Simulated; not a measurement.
## Geometry relaxation of GaPH5ClO2 (part 1 of 2)

- system: GaPH5ClO2
- method: RKS PBE0-D4/def2-SVP

The input holds or restrains some coordinates. It belongs to a series of runs on one base structure; here: pulled along the bonds that form and break, towards end B. Figures and captions count atoms from 1; the log counts them from 0 in places.

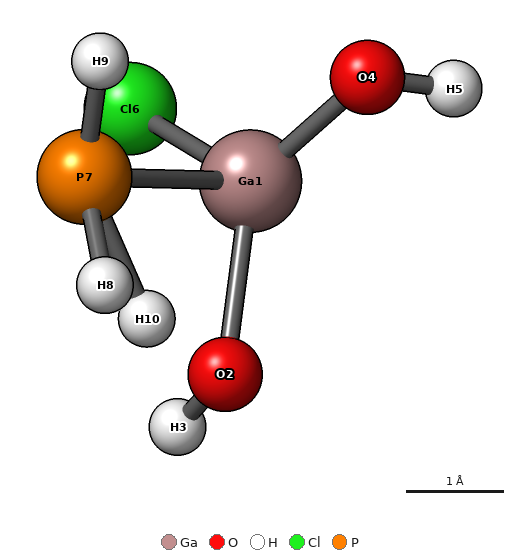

Figure 1. The input geometry (ball-and-stick view, seen at a tilt; atoms are numbered from 1 in the order of the input). Sticks mark near contacts.

## The input
```yaml
crystal:
  periodic: [false, false, false]
  atoms:
    - { symbol: Ga, position_ang: [0.0, 0.0, 0.0] }
    - { symbol: O, position_ang: [0.0, 0.0, 2.14] }
    - { symbol: H, position_ang: [-0.9095, -0.2814, 2.4771] }
    - { symbol: O, position_ang: [1.5501, 0.0, -0.895] }
    - { symbol: H, position_ang: [1.85, -0.9519, -1.0499] }
    - { symbol: Cl, position_ang: [-1.9398, 0.0, -1.12] }
    - { symbol: P, position_ang: [0.1161, 2.4551, 0.8167] }
    - { symbol: H, position_ang: [0.6765, 2.4949, 2.1208] }
    - { symbol: H, position_ang: [0.9275, 3.2117, -0.0697] }
    - { symbol: H, position_ang: [0.0597, 1.2634, 1.9686] }
basis:
  gaussian: { orbitals: def2-SVP }
hamiltonian:
  xc: pbe0
  dispersion: d4
relax:
  f_tol: 0.15
  max_steps: 25
  restrain:
    - { distance: [0, 6], at: 2.29, k: 30.0 }
    - { distance: [9, 1], at: 1.01, k: 30.0 }
    - { distance: [0, 1], at: 2.99, k: 30.0 }
    - { distance: [9, 6], at: 2.62, k: 30.0 }
output:
  orbitals: {}
```

Run as:
```bash
dft run input.yaml --threads 4 --pin off --max-ram 5120MiB --backend cpu --events-out ev --progress --plain --runs-dir out
```

## Log
```
The last accepted step is kept in [file] (removed where the run ends without a failure and the disk answers)
Engine: dft, aarch64-unknown-linux-gnu
Functional definition: PBE0
  parameter a = 0.25
  parameter kappa = 0.804
  parameter beta = 0.06672455060314922
  exchange = (1 - a)*pbe_x(kappa = kappa, mu = beta*pi^2/3) + a*exact_x
  correlation = pbe_c(beta = beta)
1232 factors; integrals over basis functions are off by at most 3.0e-4 eV
mean field evaluation 1: about -78321.2032 eV, gradient 6.6e1 eV
mean field evaluation 2: about -78292.9424 eV, gradient 1.3e2 eV
mean field evaluation 4: about -78329.0450 eV, gradient 9.5e0 eV
mean field evaluation 8: about -78329.2153 eV, gradient 2.6e-1 eV
mean field evaluation 16: about -78329.2154 eV, gradient 6.4e-5 eV
mean field -78329.21542978 eV, -2878.5455735952 hartree, gradient 6.4e-5 eV, S^2 0.000000; 0 other end points of the search recorded, 0 dependent functions left out
the calculation of the forces begins
reference -78329.21545923 eV, -2878.5455746775 hartree; 42, 42 occupied and 79, 79 virtual orbitals, 1232 factors
relax step   1: F+E_penalty+E_count = -78329.44718829 eV  Δ(F+E_penalty+E_count) = +0.000e0 eV  max|allowed force component| = 4.075e0 eV/Å  E_restraint = 27.12249051 eV  max|allowed force component, restraints' pulls added| = 3.272e1 eV/Å  Δτ_max = 0.0000 Å  (27 SCF iters, accepted)
  distance Ga 0 - P 6 = 2.5900 Å
  distance H 9 - O 1 = 1.2764 Å
  distance Ga 0 - O 1 = 2.1400 Å
  distance H 9 - P 6 = 1.6584 Å
these checks for a lower state are left out or cut short: starts, cluster_reference, orbital_swaps, neighbouring_geometries, increment
1232 factors; integrals over basis functions are off by at most 4.2e-4 eV
mean field -78330.19845450 eV, -2878.5816990873 hartree, gradient 7.2e-5 eV, S^2 0.000000; 0 other end points of the search recorded, 0 dependent functions left out
[... from here on the field's lines of each further geometry are left out, up to the last ...]
relax step   2: F+E_penalty+E_count = -78330.42633762 eV  Δ(F+E_penalty+E_count) = -9.791e-1 eV  max|allowed force component| = 3.838e0 eV/Å  E_restraint = 12.90758842 eV  max|allowed force component, restraints' pulls added| = 2.092e1 eV/Å  Δτ_max = 0.1948 Å  (30 SCF iters, accepted)
relax step   3: F+E_penalty+E_count = -78330.99189560 eV  Δ(F+E_penalty+E_count) = -5.656e-1 eV  max|allowed force component| = 2.739e0 eV/Å  E_restraint = 4.33894981 eV  max|allowed force component, restraints' pulls added| = 9.876e0 eV/Å  Δτ_max = 0.1948 Å  (30 SCF iters, accepted)
relax step   4: F+E_penalty+E_count = -78331.50495197 eV  Δ(F+E_penalty+E_count) = -5.131e-1 eV  max|allowed force component| = 2.524e0 eV/Å  E_restraint = 0.54082649 eV  max|allowed force component, restraints' pulls added| = 3.368e0 eV/Å  Δτ_max = 0.1945 Å  (29 SCF iters, accepted)
relax step   5: F+E_penalty+E_count = -78332.03465125 eV  Δ(F+E_penalty+E_count) = -5.297e-1 eV  max|allowed force component| = 1.138e0 eV/Å  E_restraint = 0.01451149 eV  max|allowed force component, restraints' pulls added| = 1.059e0 eV/Å  Δτ_max = 0.1944 Å  (29 SCF iters, accepted)
relax step   6: F+E_penalty+E_count = -78332.17801219 eV  Δ(F+E_penalty+E_count) = -1.434e-1 eV  max|allowed force component| = 1.068e0 eV/Å  E_restraint = 0.01547857 eV  max|allowed force component, restraints' pulls added| = 5.291e-1 eV/Å  Δτ_max = 0.1995 Å  (28 SCF iters, accepted)
relax step   7: F+E_penalty+E_count = -78332.21414194 eV  Δ(F+E_penalty+E_count) = -3.613e-2 eV  max|allowed force component| = 1.602e0 eV/Å  E_restraint = 0.01101702 eV  max|allowed force component, restraints' pulls added| = 1.397e0 eV/Å  Δτ_max = 0.1902 Å  (29 SCF iters, accepted)
relax step   8: F+E_penalty+E_count = -78332.26753673 eV  Δ(F+E_penalty+E_count) = -5.339e-2 eV  max|allowed force component| = 1.609e0 eV/Å  E_restraint = 0.01144021 eV  max|allowed force component, restraints' pulls added| = 1.315e0 eV/Å  Δτ_max = 0.1946 Å  (28 SCF iters, accepted)
relax step   9: F+E_penalty+E_count = -78332.30510595 eV  Δ(F+E_penalty+E_count) = -3.757e-2 eV  max|allowed force component| = 1.420e0 eV/Å  E_restraint = 0.01361137 eV  max|allowed force component, restraints' pulls added| = 9.981e-1 eV/Å  Δτ_max = 0.1570 Å  (28 SCF iters, accepted)
relax step  10: F+E_penalty+E_count = -78332.36837677 eV  Δ(F+E_penalty+E_count) = -6.327e-2 eV  max|allowed force component| = 9.362e-1 eV/Å  E_restraint = 0.01429268 eV  max|allowed force component, restraints' pulls added| = 1.146e-1 eV/Å  Δτ_max = 0.1990 Å  (27 SCF iters, accepted)
relax step  11: F+E_penalty+E_count = -78332.39118673 eV  Δ(F+E_penalty+E_count) = -2.281e-2 eV  max|allowed force component| = 9.207e-1 eV/Å  E_restraint = 0.01463117 eV  max|allowed force component, restraints' pulls added| = 4.312e-1 eV/Å  Δτ_max = 0.1970 Å  (27 SCF iters, accepted)
relax step  12: F+E_penalty+E_count = -78332.40889916 eV  Δ(F+E_penalty+E_count) = -1.771e-2 eV  max|allowed force component| = 7.493e-1 eV/Å  E_restraint = 0.01541726 eV  max|allowed force component, restraints' pulls added| = 7.206e-1 eV/Å  Δτ_max = 0.1949 Å  (27 SCF iters, accepted)
relax step  13: F+E_penalty+E_count = -78332.42748454 eV  Δ(F+E_penalty+E_count) = -1.859e-2 eV  max|allowed force component| = 8.926e-1 eV/Å  E_restraint = 0.01183549 eV  max|allowed force component, restraints' pulls added| = 1.929e-1 eV/Å  Δτ_max = 0.1950 Å  (28 SCF iters, accepted)
relax step  14: F+E_penalty+E_count = -78332.44297430 eV  Δ(F+E_penalty+E_count) = -1.549e-2 eV  max|allowed force component| = 8.457e-1 eV/Å  E_restraint = 0.01373206 eV  max|allowed force component, restraints' pulls added| = 1.630e-1 eV/Å  Δτ_max = 0.1476 Å  (27 SCF iters, accepted)
relax step  15: F+E_penalty+E_count = -78332.44631330 eV  Δ(F+E_penalty+E_count) = -3.339e-3 eV  max|allowed force component| = 1.011e0 eV/Å  E_restraint = 0.01092977 eV  max|allowed force component, restraints' pulls added| = 2.474e-1 eV/Å  Δτ_max = 0.1190 Å  (28 SCF iters, accepted)
relax step  16: F+E_penalty+E_count = -78332.46168876 eV  Δ(F+E_penalty+E_count) = -1.538e-2 eV  max|allowed force component| = 9.451e-1 eV/Å  E_restraint = 0.01282191 eV  max|allowed force component, restraints' pulls added| = 1.495e-1 eV/Å  Δτ_max = 0.2000 Å  (28 SCF iters, accepted)
relax step  17: F+E_penalty+E_count = -78332.45174939 eV  Δ(F+E_penalty+E_count) = +9.939e-3 eV  max|allowed force component| = 9.616e-1 eV/Å  E_restraint = 0.01391858 eV  max|allowed force component, restraints' pulls added| = 9.783e-1 eV/Å  Δτ_max = 0.1762 Å  (28 SCF iters, rejected (line search))
relax step  18: F+E_penalty+E_count = -78332.46850492 eV  Δ(F+E_penalty+E_count) = -6.816e-3 eV  max|allowed force component| = 8.746e-1 eV/Å  E_restraint = 0.01390471 eV  max|allowed force component, restraints' pulls added| = 4.479e-1 eV/Å  Δτ_max = 0.0855 Å  (28 SCF iters, accepted)
relax step  19: F+E_penalty+E_count = -78332.47203876 eV  Δ(F+E_penalty+E_count) = -3.534e-3 eV  max|allowed force component| = 9.066e-1 eV/Å  E_restraint = 0.01318475 eV  max|allowed force component, restraints' pulls added| = 2.618e-1 eV/Å  Δτ_max = 0.0975 Å  (28 SCF iters, accepted)
the calculation of the forces begins
reference -78332.25852531 eV, -2878.6574052932 hartree; 42, 42 occupied and 79, 79 virtual orbitals, 1229 factors
relax step  20: F+E_penalty+E_count = -78332.47971861 eV  Δ(F+E_penalty+E_count) = -7.680e-3 eV  max|allowed force component| = 8.861e-1 eV/Å  E_restraint = 0.01365747 eV  max|allowed force component, restraints' pulls added| = 8.330e-2 eV/Å  Δτ_max = 0.1014 Å  (28 SCF iters, accepted)
  distance Ga 0 - P 6 = 2.2950 Å
  distance H 9 - O 1 = 0.9848 Å
  distance Ga 0 - O 1 = 2.9749 Å
  distance H 9 - P 6 = 2.6246 Å
1229 factors; integrals over basis functions are off by at most 7.4e-4 eV
mean field evaluation 160: about -78332.2585 eV, gradient 1.7e-3 eV
```

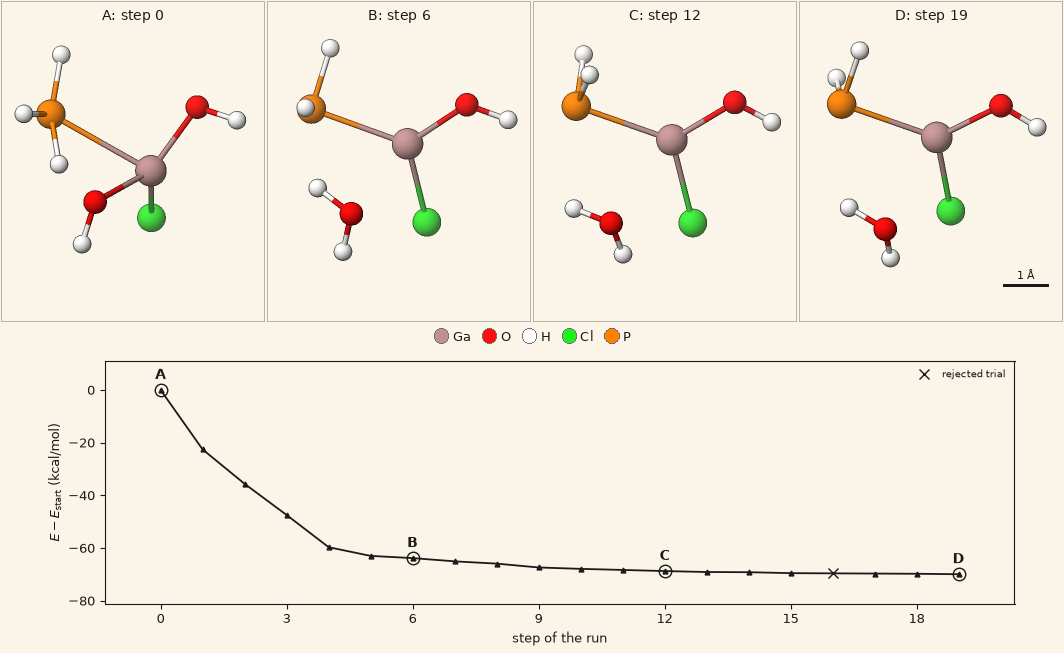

Figure 2. Frames of the restrained relaxation (ball-and-stick view, seen at a tilt) above the curves, on which the letters mark them (the first geometry is step 0 here and step 1 in the log).

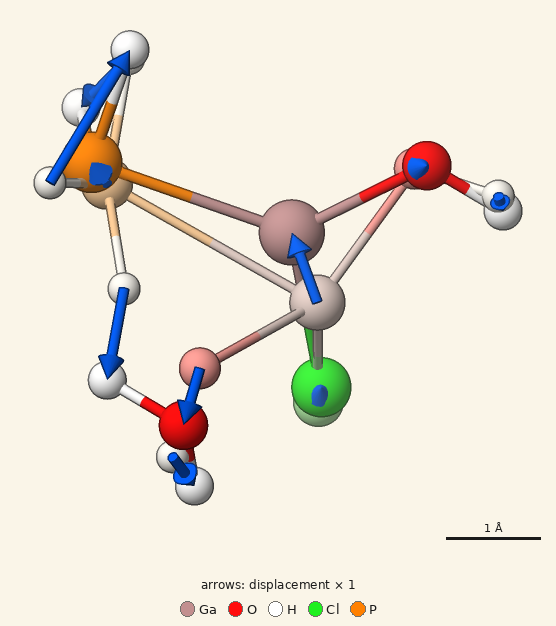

Figure 3. Start (faint) and end (solid) with the displacements as blue arrows, at true length (ball-and-stick view, seen at a tilt). The two geometries are laid on each other by the best rigid fit. H8 moves most after the best rigid fit: 1.69 Å. By element the largest moves are H 1.69 Å, Ga 0.81 Å, O 0.64 Å, Cl 0.51 Å, P 0.43 Å. Distances before and after: P7–H10 1.658 → 2.625 Å, Ga1–O2 2.140 → 2.975 Å, Ga1–P7 2.590 → 2.295 Å, O2–H10 1.276 → 0.985 Å. New bonds form: O2–H10 (1.28 → 0.98 Å). Bonds break: Ga1–O2 (2.14 → 2.97 Å). Among the angles that change: O4–Ga1–P7 96.8° → 124.5°, Cl6–Ga1–P7 101.3° → 118.6°, Ga1–P7–H8 109.5° → 94.3°. After 19 geometry steps the energy has fallen by 69.9 kcal/mol. The largest force component goes from 4.1 to 0.89 eV/Å. The line search rejected the trial step at point 16 (counted from 0) and went back. (Atoms are counted from 1 in the order of the input.)

```
mean field -78332.25849637 eV, -2878.6574042297 hartree, gradient 1.2e-5 eV, S^2 0.000000; 1 other end points of the search recorded, 0 dependent functions left out
the calculation of the forces begins
reference -78332.25852531 eV, -2878.6574052932 hartree; 42, 42 occupied and 79, 79 virtual orbitals, 1229 factors
Total energy: -78332.47974755 eV, -2878.6655350605 hartree
Atom 0 at     0.375379     0.671213    -0.179682 Å, force    -0.084036    -0.191159     0.372846 eV/Å
Atom 1 at    -0.458439    -0.215725     2.534718 Å, force     0.084985     0.886051    -0.341533 eV/Å
Atom 2 at    -1.320682    -0.451208     2.167425 Å, force    -0.000224     0.019923     0.010713 eV/Å
Atom 3 at     1.799261    -0.244589    -0.709479 Å, force     0.002981     0.003455     0.009063 eV/Å
Atom 4 at     1.595936    -1.083840    -1.137388 Å, force    -0.005172     0.007031     0.009130 eV/Å
Atom 5 at    -1.560194    -0.082750    -0.800567 Å, force    -0.043567    -0.012347    -0.023032 eV/Å
Atom 6 at     0.458405     2.608334     1.048251 Å, force     0.053615     0.140603    -0.054153 eV/Å
Atom 7 at     1.863261     2.783647     0.875054 Å, force     0.002180     0.012912    -0.008189 eV/Å
Atom 8 at     0.092338     3.444858    -0.049234 Å, force    -0.001520     0.000987     0.010371 eV/Å
Atom 9 at    -0.514665     0.761860     2.639501 Å, force    -0.009241    -0.867455     0.014783 eV/Å
Dipole moment:    -0.108297     0.255881    -0.061782 e Å
```

## Trajectory as extended XYZ (Å, eV, eV/Å), 20 frames, from step=1 to step=20
```
10
Properties=species:S:1:pos:R:3:forces:R:3 step=1 energy=-78329.44719
Ga    0.0000    0.0000    0.0000   -0.3907   2.9223   0.5820
O     0.0000    0.0000    2.1400   -1.7509   1.0404  -0.6252
H    -0.9095   -0.2814    2.4771    1.5599   0.6699  -0.3923
O     1.5501    0.0000   -0.8950    0.4495  -2.9660  -0.0171
H     1.8500   -0.9519   -1.0499   -0.3119   1.8735   0.0199
Cl   -1.9398    0.0000   -1.1200    0.9433  -0.5343   0.8232
P     0.1161    2.4551    0.8167   -2.3662   1.1457  -1.8496
H     0.6765    2.4949    2.1208    0.8896   0.2943   0.2285
H     0.9275    3.2117   -0.0697    0.7892  -0.3705   0.5438
H     0.0597    1.2634    1.9686    0.1883  -4.0752   0.6867
10
Properties=species:S:1:pos:R:3:forces:R:3 step=2 energy=-78330.42634
Ga   -0.0048    0.0971   -0.1104   -0.1938   3.0874   0.9596
O     0.0012    0.0099    2.2791   -0.3386   2.0473  -1.4953
H    -0.9135   -0.2802    2.4824    0.4844   0.6919   0.1061
O     1.5659   -0.0139   -0.9029    0.6738  -2.1687  -0.2068
H     1.8487   -0.9472   -1.0506   -0.0339   0.9835  -0.1302
Cl   -1.9381   -0.0042   -1.1179    0.3656  -0.5927   0.4275
P     0.0958    2.5029    0.7013   -2.4860  -0.7238   1.1386
H     0.6738    2.4972    2.0965    0.1755   0.0758  -1.3870
H     0.9463    3.2194   -0.0786    1.6732   0.4374  -0.4673
H     0.0553    1.1108    2.0897   -0.3203  -3.8381   1.0548
10
Properties=species:S:1:pos:R:3:forces:R:3 step=3 energy=-78330.99190
Ga   -0.0061    0.2162   -0.2242    0.0600   2.6503   1.0325
O     0.0083    0.0127    2.4046   -0.1262  -0.7784  -0.8746
H    -0.9163   -0.2715    2.4875    0.1801   0.5266   0.1892
O     1.5807   -0.0315   -0.9087    0.6974  -1.1640  -0.2399
H     1.8497   -0.9464   -1.0528    0.1589   0.0209  -0.2368
Cl   -1.9395   -0.0126   -1.1171   -0.1035  -0.6107   0.1120
P     0.0625    2.5285    0.5996   -2.2716  -1.0013   2.7385
H     0.6693    2.4957    2.0638   -0.3187   0.0569  -2.2787
H     0.9730    3.2286   -0.0904    2.0131   0.6519  -0.8696
H     0.0489    0.9721    2.2262   -0.2895  -0.3521   0.4274
10
Properties=species:S:1:pos:R:3:forces:R:3 step=4 energy=-78331.50495
Ga    0.0025    0.3847   -0.3210    0.6098   1.2244   0.4752
O     0.0079   -0.0514    2.5247   -0.0456  -1.1318  -0.6180
H    -0.9295   -0.2771    2.5002   -0.0701   0.1843   0.1924
O     1.6083   -0.0512   -0.9172   -0.0212  -0.2272   0.0688
H     1.8492   -0.9646   -1.0600    0.0523  -0.4131  -0.2059
Cl   -1.9450   -0.0335   -1.1165   -0.0028  -0.4883   0.0759
P    -0.0001    2.5709    0.5373   -1.0649   0.0737   2.5241
H     0.6522    2.4976    1.9760   -0.5683  -0.0221  -2.1828
H     1.0240    3.2285   -0.1055    1.1723   0.1064  -0.4562
H     0.0610    0.8878    2.3706   -0.0615   0.6937   0.1266
10
Properties=species:S:1:pos:R:3:forces:R:3 step=5 energy=-78332.03465
Ga    0.0617    0.5625   -0.3728   -0.1123   0.0696   0.3547
O     0.0003   -0.1289    2.5325    0.0076   0.9632  -0.7019
H    -0.9546   -0.2786    2.5368    0.0308   0.0698   0.0975
O     1.6227   -0.0671   -0.9025    0.1901  -0.1929   0.0168
H     1.8019   -0.9988   -1.0695   -0.2420   0.0685  -0.0448
Cl   -1.8908   -0.0750   -1.0901    0.3159  -0.2414   0.1085
P    -0.0950    2.6713    0.5609    0.2299   0.4623   0.9197
H     0.6313    2.4863    1.8538   -0.3819  -0.0174  -1.0588
H     1.0635    3.1684   -0.1057    0.1020  -0.0442   0.0084
H     0.0896    0.8518    2.4452   -0.1401  -1.1375   0.2999
```

The PBE0-D4/def2-SVP relaxation behind this (10 atoms in its input) took 45 s on 4 threads of Arm Neoverse V2, with a peak memory of 0.33 GiB. The host was shared, and the program was a development build.
